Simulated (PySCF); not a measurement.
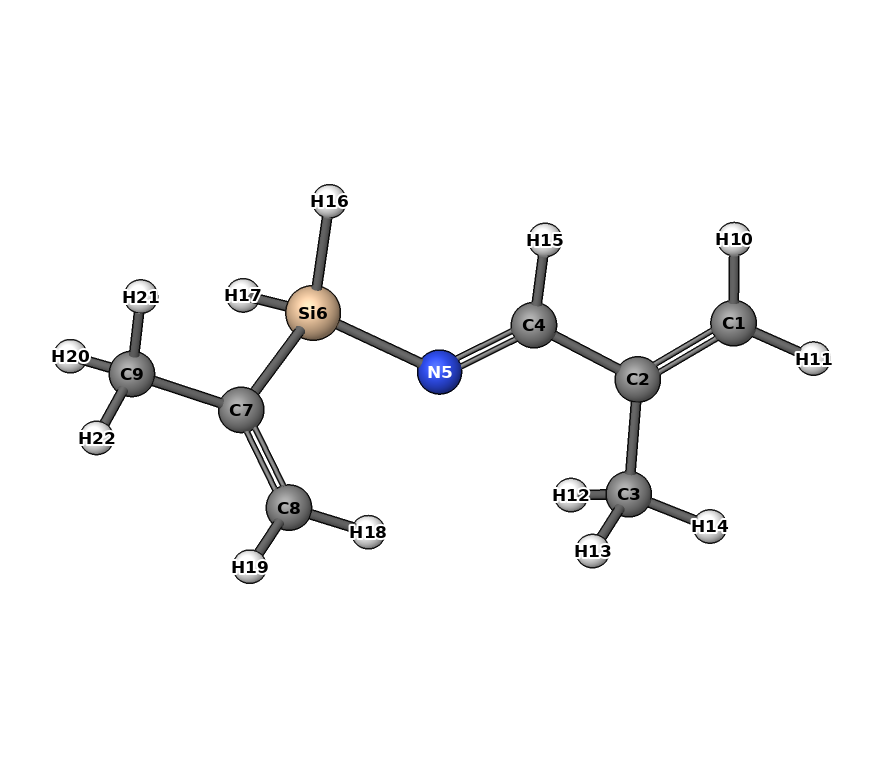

The questions are on isotropic NMR shieldings of the C atoms. The computed structure is the end point of a PBE0-D3(BJ)/def2-SVP optimisation. No frequency run is at hand to confirm it as a minimum. Level of theory: GIAO ωB97X-D/pcSseg-1 NMR shielding, non-relativistic, gas phase (PySCF 2.14.0).

Which C atom is the most shielded (lowest chemical shift)?

Answer. C3 (165.4 ppm).

Which C atom is the least shielded (highest chemical shift)?

Answer. C4 (0.0 ppm).

How wide is the range of C shifts?

Answer. 165.4 ppm.

Give the isotropic NMR shieldings of the C atoms atom by atom.

| atom | σ (ppm) |
| --- | --- |
| C1 | 47.0 |
| C2 | 28.1 |
| C3 | 165.4 |
| C4 | 0.0 |
| C7 | 35.9 |
| C8 | 45.2 |
| C9 | 160.9 |

Time and hardware: the wB97X-D/pcSseg-1 NMR shielding run behind this (22 atoms in its input) took 1.9 min (wall time) on one thread of Arm Neoverse N1, with a peak memory of 1.2 GiB. The host was shared with other jobs, which can slow a run.
